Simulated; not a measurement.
How methods differ on CH5Cl3GaN (Ga(NH2Me)Cl3)

CH5Cl3GaN has 11 atoms, charge 0, and is taken as a singlet. SMILES: `C[NH2]->[Ga]([Cl])([Cl])[Cl]`. The shape comes from GFN2-xTB, which is rough for such elements, and wasn't checked as a minimum.

```xyz
11

Ga   -0.2398   -0.3916   -1.6881
N    -0.2445   -0.4130    0.5789
C     0.4323    0.7153    1.2267
H     0.1860   -1.2922    0.8675
H    -1.2219   -0.4490    0.8704
H     0.3879    0.6464    2.3166
H     1.4742    0.7329    0.9072
H    -0.0391    1.6430    0.9029
Cl    1.8378   -0.4048   -2.0164
Cl   -1.2808    1.4097   -2.0019
Cl   -1.2921   -2.1968   -1.9638
```

Quantity: the dipole moment, in D. The values are calculated.

```csv
level,kind,program,value (D)
HF/STO-3G,Hartree–Fock,unnamed code,6.81
HF/3-21G,Hartree–Fock,unnamed code,6.78
HF/6-31G* (spherical functions),Hartree–Fock,unnamed code,5.96
HF/def2-SVP,Hartree–Fock,unnamed code,5.75
PBE/STO-3G,GGA,unnamed code,7.21
PBE/cc-pVDZ,GGA,unnamed code,5.62
B3LYP/6-31G* (spherical functions),global hybrid,unnamed code,5.88
B3LYP/6-31G* (Cartesian functions),global hybrid,unnamed code,5.87
PBE0/def2-SVP,global hybrid,unnamed code,5.66
```

All-electron rows without a relativistic Hamiltonian named are non-relativistic. The values span 5.62 to 7.21 D. Magnitudes only. Sets without polarisation functions give poor dipoles. Without the sets that lack polarisation functions the rows with a basis span only 5.62 to 5.96 D.

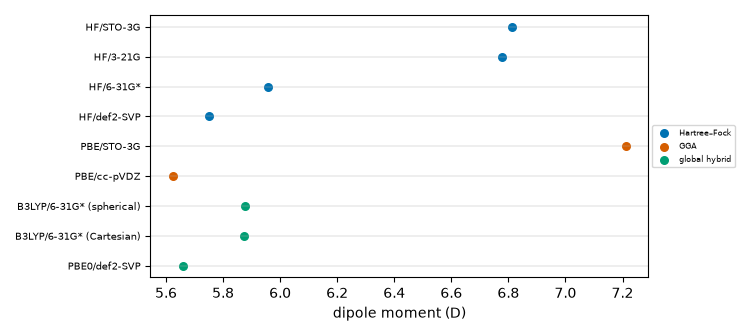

The values of the table, level by level.

Time and hardware: 9 timed runs behind this (inputs of 11 atoms) needed 9 to 41 s of wall time each (median 22 s), on one thread of Intel Xeon at 2.7 GHz. Launch command of the longest: `dft run molecule.yaml --threads 1 --pin off --max-ram 3480MiB --events-out events.jsonl --progress --plain --runs-dir runs`. The hosts were shared, and the program was a development build.
